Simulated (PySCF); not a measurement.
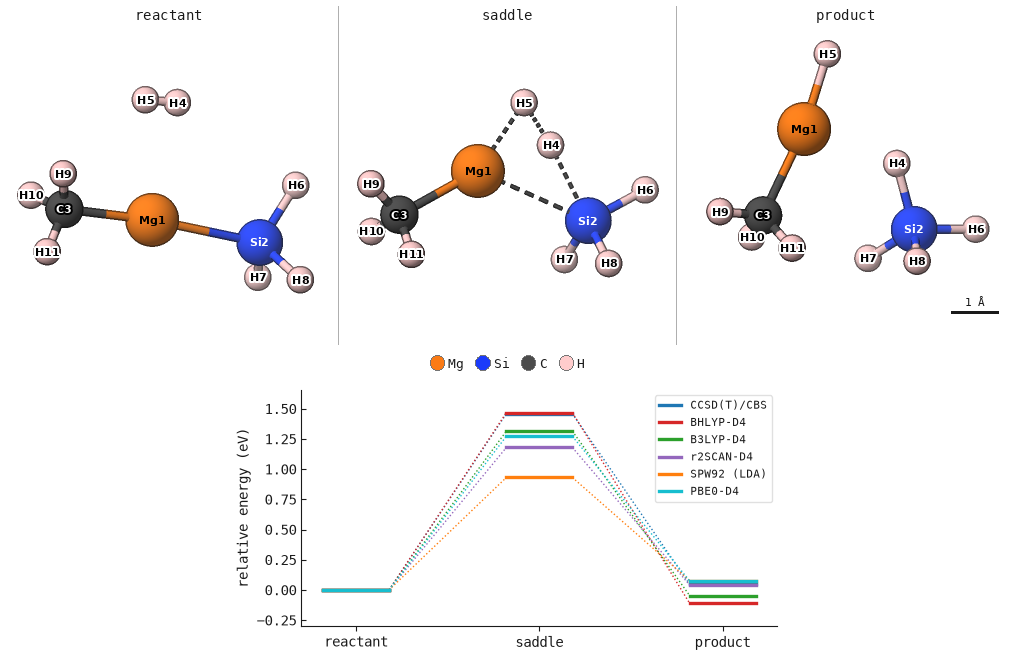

A reaction step of CH₈MgSi, with its energy diagram. The picture is a ball-and-stick view, seen at a tilt. Dashed sticks mark bonds that form or break.

Stationary points at PBE0-D4/def2-TZVP, single-point energies with CCSD(T)/CBS, BHLYP-D4, B3LYP-D4, r2SCAN-D4, SPW92 (LDA), PBE0-D4 (def2-TZVPP where no basis is named; PySCF 2.14.0). The energies are electronic, without zero-point or thermal terms, and both ends are the minima reached downhill from the saddle, with any fragments still in contact. CCSD(T)/CBS stands for a frozen-core estimate: MP2 correlation extrapolated from def2-TZVPP and def2-QZVPP, CCSD(T) minus MP2 from the smaller set.

### Describe the step and its energetics.

Counted by bonded pieces, the reactant holds CH₆MgSi + H₂ and the product holds CH₄Mg + SiH₄. From the reactant over the saddle to the product, bonds form: Mg1–H5 (2.62 → 1.83 → 1.71 Å), Si2–H4 (3.56 → 1.88 → 1.50 Å). Bonds break: Mg1–Si2 (2.58 → 2.85 → 3.46 Å), H4–H5 (0.75 → 1.13 → 2.96 Å). The saddle has one imaginary mode, 1221i cm⁻¹. With CCSD(T)/CBS the barrier is 1.46 eV from the reactant and 1.41 eV from the product, and the product lies 0.05 eV above the reactant.

| level | barrier from the reactant (eV) | barrier from the product (eV) | the product less the reactant (eV) |
| --- | --- | --- | --- |
| CCSD(T)/CBS | 1.46 | 1.41 | 0.05 |
| BHLYP-D4 | 1.47 | 1.58 | −0.11 |
| B3LYP-D4 | 1.31 | 1.36 | −0.05 |
| r2SCAN-D4 | 1.18 | 1.14 | 0.04 |
| SPW92 (LDA) | 0.93 | 0.85 | 0.08 |
| PBE0-D4 | 1.27 | 1.20 | 0.07 |

Against CCSD(T)/CBS, BHLYP-D4 comes closest on the barrier from the reactant (+0.01 eV) and SPW92 (LDA) misses most (−0.53 eV).

Limits of the set-up: the start holds two separate molecules, 2.6 Å apart at their closest, whose relative position is a soft coordinate.

Run times: 18 of the runs behind this (PySCF; inputs of 11 atoms) took 10 s to 4.3 min of wall time each (median 12 s), on 4 threads of Arm Neoverse V1. Of these: BHLYP-D4/def2-TZVPP (3 runs), 11 to 12 s each; PBE0-D4/def2-TZVPP (3 runs), 12 s each; B3LYP-D4/def2-TZVPP (3 runs), 12 to 13 s each; r2SCAN-D4/def2-TZVPP (3 runs), 32 to 33 s each; PBE0-D4/def2-TZVP vibrational analysis (3 runs), 4.3 min each. Each time covers all that its run computed. The hosts were shared with other jobs, which can slow a run.
